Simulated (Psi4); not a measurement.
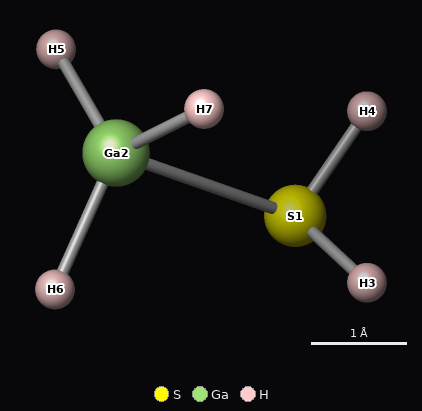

**Figure 1.** The structure (ball-and-stick view, seen at a tilt; atoms are numbered from 1 in the order of the input). Sticks mark near contacts. Bond lengths as drawn: Ga–H 1.57 to 1.58 Å, Ga–S 2.60 Å and H–S 1.34 Å.

GaH₅S: single-point calculation

GaH₅S, SMILES [SH2+][GaH3-], computed with MP2/def2-SVPD, RHF (Psi4 1.11).

The geometry comes from this level: PBE0-D4/def2-TZVP.

**Input file (gah5s.py)**
```python
import psi4

psi4.set_memory('1600 MB')
psi4.set_num_threads(1)
psi4.core.set_output_file('gah5s.out', False)

molecule = psi4.geometry("""
0 1
S     -0.794500    -1.301600     0.079900
Ga     0.181600     1.099400    -0.113700
H     -0.081600    -1.698200     1.147200
H      0.042100    -1.903600    -0.781700
H     -0.401300     1.363700    -1.552200
H     -0.587500     1.657800     1.141400
H      1.702400     0.714400     0.033400
symmetry c1
""")

psi4.set_options({
    'basis': 'def2-SVPD',
    'reference': 'rhf',
    'scf_type': 'df',
    'num_frozen_docc': 14,
    'guess': 'huckel',
})

E = psi4.energy('mp2')
print(f'mp2 energy: {E:.10f} Eh')
```

Run on 1 thread of Intel Xeon @ 2.90GHz (Ice Lake), 192 GiB of memory available, shared host.

Run as:
```bash
python gah5s.py
```

**Log**
```
=> Loading Basis Set <=

    Name: DEF2-SVPD
    Role: ORBITAL
    Keyword: BASIS

         ---------------------------------------------------------
                                   SCF
                              RHF Reference
                        1 Threads,   1525 MiB Core
         ---------------------------------------------------------

  ==> Geometry <==

    Molecular point group: c1
    Full point group: C1

    Geometry (in Angstrom), charge = 0, multiplicity = 1:

       Center              X                  Y                   Z               Mass
    ------------   -----------------  -----------------  -----------------  -----------------
         S           -0.679284560024    -1.625350450909     0.129875682157    31.972071174400
         GA           0.296815439976     0.775649549091    -0.063724317843    68.925573500000
         H            0.033615439976    -2.021950450909     1.197175682157     1.007825032230
         H            0.157315439976    -2.227350450909    -0.731724317843     1.007825032230
         H           -0.286084560024     1.039949549091    -1.502224317843     1.007825032230
         H           -0.472284560024     1.334049549091     1.191375682157     1.007825032230
         H            1.817615439976     0.390649549091     0.083375682157     1.007825032230

  Running in c1 symmetry.

  Rotational constants: A =      1.54878  B =      0.10312  C =      0.10290 [cm^-1]
  Rotational constants: A =  46431.29421  B =   3091.56772  C =   3084.81899 [MHz]
  Nuclear repulsion =  165.267785444049139

  Charge       = 0
  Multiplicity = 1
  Electrons    = 52
  Nalpha       = 26
  Nbeta        = 26

  ==> Algorithm <==

  SCF Algorithm Type is DF.
  DIIS enabled.
  MOM disabled.
  Fractional occupation disabled.
  Guess Type is HUCKEL.
  Energy threshold   = 1.00e-08
  Density threshold  = 1.00e-08
  Integral threshold = 1.00e-12

  ==> Primary Basis <==

  Basis Set: DEF2-SVPD
    Blend: DEF2-SVPD
    Number of shells: 45
    Number of basis functions: 105
    Number of Cartesian functions: 111
    Spherical Harmonics?: true
    Max angular momentum: 2

   => Loading Basis Set <=

    Name: (DEF2-SVPD AUX)
    Role: JKFIT
    Keyword: DF_BASIS_SCF

  ==> Integral Setup <==

  DFHelper Memory: AOs need 0.044 GiB; user supplied 1.118 GiB.
  SCF_SUBTYPE=INCORE selected. In-core MEM_DF algorithm will be used.
  Using in-core AOs.

  ==> MemDFJK: Density-Fitted J/K Matrices <==

    J tasked:                   Yes
    K tasked:                   Yes
    wK tasked:                   No
    Memory [MiB]:              1144
    Algorithm:                 Core
    Schwarz Cutoff:           1E-12
    Mask sparsity (%):       0.5986
    Fitting Condition:        1E-10

   => Auxiliary Basis Set <=

  Basis Set: (DEF2-SVPD AUX)
    Blend: DEF2-UNIVERSAL-JKFIT
    Number of shells: 128
    Number of basis functions: 484
    Number of Cartesian functions: 626
    Spherical Harmonics?: true
    Max angular momentum: 5

  Minimum eigenvalue in the overlap matrix is 1.3393320379E-03.
  Reciprocal condition number of the overlap matrix is 1.9388115113E-04.
    Using symmetric orthogonalization.

  ==> Pre-Iterations <==

   -------------------------------------------------------
    Irrep   Nso     Nmo     Nalpha   Nbeta   Ndocc  Nsocc
   -------------------------------------------------------
     A        105     105      26      26      26       0
   -------------------------------------------------------
    Total     105     105      26      26      26       0
   -------------------------------------------------------

  ==> Iterations <==

                           Total Energy        Delta E     RMS |[F,P]|

   @DF-RHF iter   1: -2321.96065945677492   -2.32196e+03   2.09884e-02 ADIIS/DIIS
   @DF-RHF iter   2: -2322.80600775105268   -8.45348e-01   1.44925e-02 ADIIS/DIIS
   @DF-RHF iter   3: -2323.26631821059163   -4.60310e-01   3.36876e-03 ADIIS/DIIS
   @DF-RHF iter   4: -2323.29559580509613   -2.92776e-02   3.25207e-04 ADIIS/DIIS
   @DF-RHF iter   5: -2323.29707755581921   -1.48175e-03   1.02191e-04 ADIIS/DIIS
   @DF-RHF iter   6: -2323.29725821558395   -1.80660e-04   2.33975e-05 DIIS
   @DF-RHF iter   7: -2323.29726791698749   -9.70140e-06   5.42757e-06 DIIS
   @DF-RHF iter   8: -2323.29726844555717   -5.28570e-07   1.32174e-06 DIIS
   @DF-RHF iter   9: -2323.29726847876645   -3.32093e-08   2.92987e-07 DIIS
   @DF-RHF iter  10: -2323.29726848069640   -1.92995e-09   7.06168e-08 DIIS
   @DF-RHF iter  11: -2323.29726848082191   -1.25510e-10   1.28019e-08 DIIS
   @DF-RHF iter  12: -2323.29726848082646   -4.54747e-12   3.92916e-09 DIIS
  Energy and wave function converged.

  ==> Post-Iterations <==

    Orbital Energies [Eh]
    ---------------------

    Doubly Occupied:

       1A   -378.757864     2A    -91.995097     3A    -48.125997
       4A    -42.468027     5A    -42.465030     6A    -42.465011
       7A     -9.026150     8A     -6.713940     9A     -6.713023
      10A     -6.711356    11A     -6.363516    12A     -4.462088
      13A     -4.455783    14A     -4.455776    15A     -1.175008
      16A     -1.168197    17A     -1.168064    18A     -1.163708
      19A     -1.163606    20A     -1.034562    21A     -0.636615
      22A     -0.601291    23A     -0.542107    24A     -0.434592
      25A     -0.404142    26A     -0.402182

    Virtual:

      27A      0.052685    28A      0.067941    29A      0.089973
      30A      0.095775    31A      0.098686    32A      0.106590
      33A      0.129563    34A      0.146255    35A      0.146986
      36A      0.166815    37A      0.168805    38A      0.200105
      39A      0.215684    40A      0.223181    41A      0.232568
      42A      0.250179    43A      0.288479    44A      0.307827
      45A      0.311938    46A      0.318583    47A      0.327055
      48A      0.327937    49A      0.355841    50A      0.359755
      51A      0.365869    52A      0.392396    53A      0.409784
      54A      0.413381    55A      0.414159    56A      0.433103
      57A      0.443968    58A      0.472228    59A      0.519415
      60A      0.521849    61A      0.539877    62A      0.542730
      63A      0.558580    64A      0.651562    65A      0.659649
      66A      0.714297    67A      0.769924    68A      0.771519
      69A      0.788945    70A      0.814755    71A      0.824369
      72A      0.893021    73A      0.902982    74A      0.980623
      75A      1.028927    76A      1.045644    77A      1.064061
      78A      1.171048    79A      1.253574    80A      1.262566
      81A      1.267402    82A      1.297248    83A      1.368484
      84A      1.429333    85A      1.433257    86A      1.831665
      87A      1.909409    88A      1.924281    89A      1.968088
      90A      2.016351    91A      2.059960    92A      2.071844
      93A      2.074803    94A      2.087057    95A      2.100226
      96A      2.150241    97A      2.249577    98A      2.252141
      99A      2.502801   100A      2.567715   101A      2.579458
     102A      2.593638   103A      2.784046   104A      2.908973
     105A      2.912092

    Final Occupation by Irrep:
              A
    DOCC [    26 ]
    NA   [    26 ]
    NB   [    26 ]

  @DF-RHF Final Energy: -2323.29726848082646

   => Energetics <=

    Nuclear Repulsion Energy =            165.2677854440491387
    One-Electron Energy =               -3566.9846457221392484
    Two-Electron Energy =                1078.4195917972638199
    Total Energy =                      -2323.2972684808264603

Computation Completed

Properties will be evaluated at   0.000000,   0.000000,   0.000000 [a0]

Properties computed using the SCF density matrix

 Multipole Moments:

 ------------------------------------------------------------------------------------
     Multipole            Electronic (a.u.)      Nuclear  (a.u.)        Total (a.u.)
 ------------------------------------------------------------------------------------

 L = 1.  Multiply by 2.5417464519 to convert [e a0] to [Debye]
 Dipole X            :          0.7875217           -0.7881993           -0.0006777
 Dipole Y            :          5.2257929           -6.5103398           -1.2845469
 Dipole Z            :         -0.5062618            0.6435188            0.1372570
 Magnitude           :                                                    1.2918594

 ------------------------------------------------------------------------------------

	total time  =          2 seconds =       0.03 minutes

  //>>>>>>>>>>>>>>>>>>>>>>>>>>>>>>>>>>>//
  //               DFMP2               //
  //<<<<<<<<<<<<<<<<<<<<<<<<<<<<<<<<<<<//

   => Loading Basis Set <=

    Name: (DEF2-SVPD AUX)
    Role: RIFIT
    Keyword: DF_BASIS_MP2

	 --------------------------------------------------------
	                          DF-MP2
	      2nd-Order Density-Fitted Moller-Plesset Theory
	              RMP2 Wavefunction,   1 Threads

	 --------------------------------------------------------

   => Auxiliary Basis Set <=

  Basis Set: (DEF2-SVPD AUX)
    Blend: DEF2-SVPD-RI
    Number of shells: 106
    Number of basis functions: 336
    Number of Cartesian functions: 402
    Spherical Harmonics?: true
    Max angular momentum: 4

	 --------------------------------------------------------
	                 NBF =   105, NAUX =   336
	 --------------------------------------------------------
	   CLASS    FOCC     OCC    AOCC    AVIR     VIR    FVIR
	   PAIRS      14      26      12      79      79       0
	 --------------------------------------------------------

	-----------------------------------------------------------
	 ==================> DF-MP2 Energies <====================
	-----------------------------------------------------------
	 Reference Energy          =   -2323.2972684808264603 [Eh]
	 Singles Energy            =      -0.0000000000000000 [Eh]
	 Same-Spin Energy          =      -0.1002371796908195 [Eh]
	 Opposite-Spin Energy      =      -0.2947268093504842 [Eh]
	 Correlation Energy        =      -0.3949639890413038 [Eh]
	 Total Energy              =   -2323.6922324698675766 [Eh]
	-----------------------------------------------------------
	 ================> DF-SCS-MP2 Energies <==================
	-----------------------------------------------------------
	 SCS Same-Spin Scale       =       0.3333333333333333 [-]
	 SCS Opposite-Spin Scale   =       1.2000000000000000 [-]
	 SCS Same-Spin Energy      =      -0.0334123932302732 [Eh]
	 SCS Opposite-Spin Energy  =      -0.3536721712205811 [Eh]
	 SCS Correlation Energy    =      -0.3870845644508543 [Eh]
	 SCS Total Energy          =   -2323.6843530452774758 [Eh]
	-----------------------------------------------------------

	total time  =          0 seconds =       0.00 minutes
```

**Standard output**
```
mp2 energy: -2323.6922324699 Eh
```

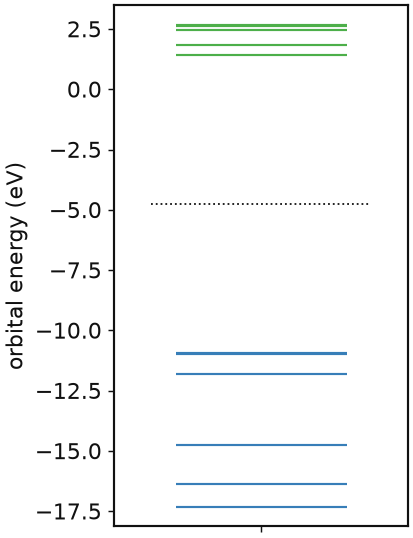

**Figure 2.** Orbital energies near the frontier (SCF reference); the dotted line parts filled from empty levels, and levels within 0.02 eV of each other stand side by side. Highest filled −10.94 eV, lowest empty 1.43 eV, 12.37 eV apart.

**Summary**

- outcome: converged
- total energy: −2323.692232 hartree
- SCF energy: −2323.297268 hartree
- MP2 energy: −2323.692232 hartree
- correlation energy: −0.394964 hartree
- basis functions: 105
- HOMO of the SCF reference: −10.94 eV
- LUMO of the SCF reference: 1.43 eV
- wall time: 3.6 s
- peak memory: 0.24 GiB
